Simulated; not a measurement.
A series of calculations on C2H6NO

## 1. Relaxation

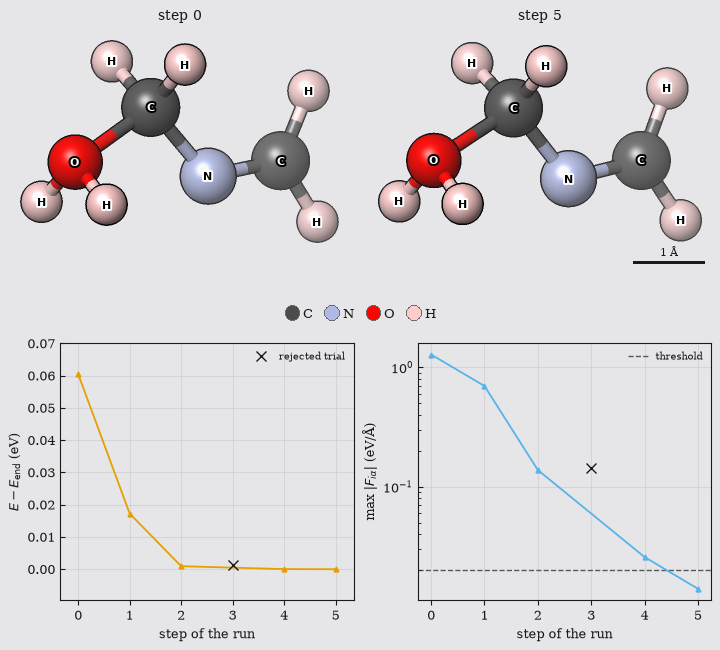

First and last geometry of a relaxation of C$_{2}$H$_{6}$NO (charge +1), with the history of the run. A ball-and-stick model, seen from a free direction.

The run was meant to prepare an end point of a later path (hydrogen shift) calculation, from a guessed geometry; whether the relaxed structure still is that end point isn't judged here.

All numbers below come from RKS PBE0/cc-pVDZ.

The input:
```yaml
crystal:
  periodic: [false, false, false]
  atoms:
    - { symbol: C, position_ang: [-0.8457, 1.51908, -0.34879] }
    - { symbol: "N", position_ang: [-0.58037, 0.3564, 0.04387] }
    - { symbol: C, position_ang: [0.65342, -0.29642, -0.07995] }
    - { symbol: O, position_ang: [0.44347, -1.65654, 0.5248] }
    - { symbol: H, position_ang: [-0.1423, 2.18392, -0.84363] }
    - { symbol: H, position_ang: [-1.84925, 1.88106, -0.17971] }
    - { symbol: H, position_ang: [1.47539, 0.143, 0.49689] }
    - { symbol: H, position_ang: [0.98032, -0.494, -1.10718] }
    - { symbol: H, position_ang: [-0.28778, -2.10038, 0.03496] }
    - { symbol: H, position_ang: [0.1528, -1.53612, 1.45876] }
total_charge: 1
basis:
  gaussian: { orbitals: cc-pVDZ }
hamiltonian:
  xc: pbe0
relax:
  f_tol: 0.02
  max_steps: 50
output:
  orbitals: {}
```

Command:
```bash
dft run input.yaml --threads 2 --pin off --max-ram 3072MiB --backend cpu --events-out ev --progress --plain --runs-dir out
```

### What do the curves and the structures tell?

It converged. After 4 accepted moves (5 points after the start) the energy has fallen by 0.061 eV. The largest force component goes from 1.3 to 0.014 eV/Å. The line search rejected the trial step at point 3 of the run, counted from 0. The largest moves after the best rigid fit, 0.059 Å, are those of H6 and H9. By element the largest moves are H 0.059 Å, C 0.049 Å, N 0.036 Å, O 0.032 Å. Near-neighbour distances that change, for instance: C3–O4 1.503 → 1.550 Å, C1–H6 1.080 → 1.096 Å, C1–N2 1.256 → 1.271 Å, C1–H5 1.087 → 1.102 Å. Among the angles between lasting bonds that change: C1–N2–C3 126.1° → 122.4°, O4–C3–H7 104.8° → 101.4°, H9–O4–H10 107.9° → 105.1°.

## 2. Relaxation

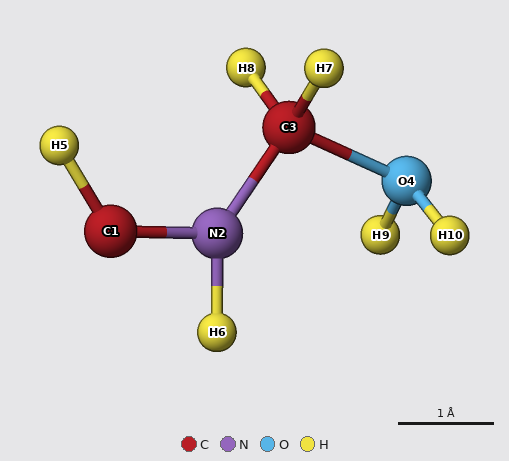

This is the input geometry for a relaxation of C2H6NO (charge +1). The picture is a ball-and-stick view, seen at a tilt.

The run was meant to prepare an end point of a later path (hydrogen shift) calculation, from a guessed geometry; whether the relaxed structure still is that end point isn't judged here.

The calculation used RKS PBE0/cc-pVDZ.

Input file:
```yaml
crystal:
  periodic: [false, false, false]
  atoms:
    - { symbol: C, position_ang: [-0.8457, 1.51908, -0.34879] }
    - { symbol: "N", position_ang: [-0.58037, 0.3564, 0.04387] }
    - { symbol: C, position_ang: [0.65342, -0.29642, -0.07995] }
    - { symbol: O, position_ang: [0.44347, -1.65654, 0.5248] }
    - { symbol: H, position_ang: [-0.1423, 2.18392, -0.84363] }
    - { symbol: H, position_ang: [-1.55089, 0.24051, 0.3992] }
    - { symbol: H, position_ang: [1.47539, 0.143, 0.49689] }
    - { symbol: H, position_ang: [0.98032, -0.494, -1.10718] }
    - { symbol: H, position_ang: [-0.28778, -2.10038, 0.03496] }
    - { symbol: H, position_ang: [0.1528, -1.53612, 1.45876] }
total_charge: 1
basis:
  gaussian: { orbitals: cc-pVDZ }
hamiltonian:
  xc: pbe0
relax:
  f_tol: 0.02
  max_steps: 50
```

Command:
```bash
dft run input.yaml --threads 2 --pin off --max-ram 3072MiB --backend cpu --events-out ev --progress --plain --runs-dir out
```

Where does the relaxation end?

Answer. The largest move after the best rigid fit is that of H5, 1.55 Å. By element the largest moves are H 1.55 Å, C 0.50 Å, N 0.49 Å, O 0.35 Å. Near-neighbour distances that change, for instance: C1–N2 1.256 → 1.339 Å, C3–O4 1.503 → 1.568 Å, C1–H5 1.087 → 1.122 Å, N2–H6 1.040 → 1.024 Å. Bond angles that change, for instance: C3–N2–H6 143.1° → 115.7°, C1–N2–H6 90.7° → 116.7°, N2–C1–H5 124.9° → 105.8°. Among other motions, groups turn about N2–C3 by about 85°. The energy falls by 156.2 kJ/mol in 19 accepted moves (20 points after the start). The largest force component goes from 5.3 to 0.016 eV/Å. The line search rejected the trial step at point 3 of the run, counted from 0. Cost: 43 s on 2 threads of Intel(R) Xeon(R) Platinum 8259CL CPU @ 2.50GHz (Skylake/Cascade Lake) (shared host), peak memory 0.17 GiB.

Step by step:

| step | E − E(0), kJ/mol | largest force component, eV/Å | note |
| --- | --- | --- | --- |
| 0 | 0.00 | 5.3079 |  |
| 1 | -66.70 | 1.9558 |  |
| 2 | -113.26 | 1.4126 |  |
| 3 | -101.01 | 1.8762 | rejected |
| 4 | -121.72 | 0.2782 |  |
| 5 | -123.05 | 0.1384 |  |
| 6 | -125.39 | 0.3897 |  |
| 7 | -129.57 | 0.4667 |  |
| 8 | -134.19 | 0.8688 |  |
| 9 | -143.64 | 0.5713 |  |
| 10 | -150.01 | 0.3054 |  |
| 11 | -151.52 | 0.4228 |  |
| 12 | -151.81 | 0.5970 |  |
| 13 | -154.76 | 0.4460 |  |
| 14 | -155.86 | 0.1264 |  |
| 15 | -155.87 | 0.1140 |  |
| 16 | -156.08 | 0.0568 |  |
| 17 | -156.17 | 0.0342 |  |
| 18 | -156.21 | 0.0287 |  |
| 19 | -156.22 | 0.0297 |  |
| 20 | -156.22 | 0.0162 |  |

The structure at the end:

```xyz
10

C    -1.1350    1.2781   -0.6716
N    -0.4280    0.7270    0.3230
C     0.7056   -0.0960    0.2130
O     0.3071   -1.6119    0.2053
H    -0.6453    0.9355   -1.6208
H    -0.7148    0.9622    1.2769
H     1.3982   -0.0639    1.0637
H     1.2067   -0.0066   -0.7569
H    -0.3323   -1.8296   -0.5058
H    -0.0639   -1.9353    1.0521
```

After the run, drawn alike:

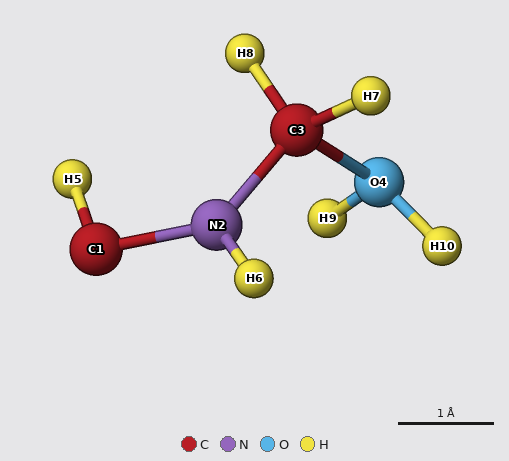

## 3. Path

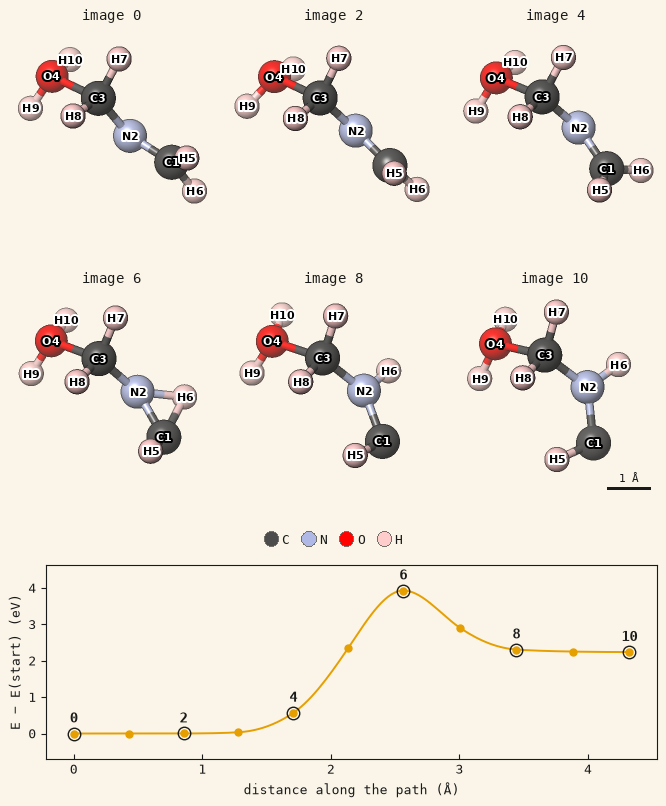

A nudged-elastic-band calculation for C₂H₆NO (charge +1). Images are numbered from 0 (start) to 10 (end). A ball-and-stick model, seen from a free direction.

All numbers below come from RKS PBE0/cc-pVDZ. Set-up: 9 movable images; climbing image; force threshold 0.03 eV/Å; iteration limit 60; starting path through a guess of the saddle point.

**What happens along the path, and what is the barrier?**

The energy climbs by 3.93 eV to image 6 and then falls by 1.69 eV, so the end point sits at +2.24 eV. A hydrogen atom shifts from one atom to another. Breaking: C1–H6 (1.10 → 1.36 at the top → 2.02 Å). Forming: N2–H6 (2.03 → 1.18 at the top → 1.02 Å). The band converged in 16 iterations, with a climbing image at the top. At the top, the vibrational analysis gives one imaginary mode (1871i cm⁻¹), as a transition state must have.

Cost: 4.8 min on 2 threads of Intel(R) Xeon(R) Platinum 8259CL CPU @ 2.50GHz (Skylake/Cascade Lake), with other jobs on the host, peak memory 0.18 GiB.
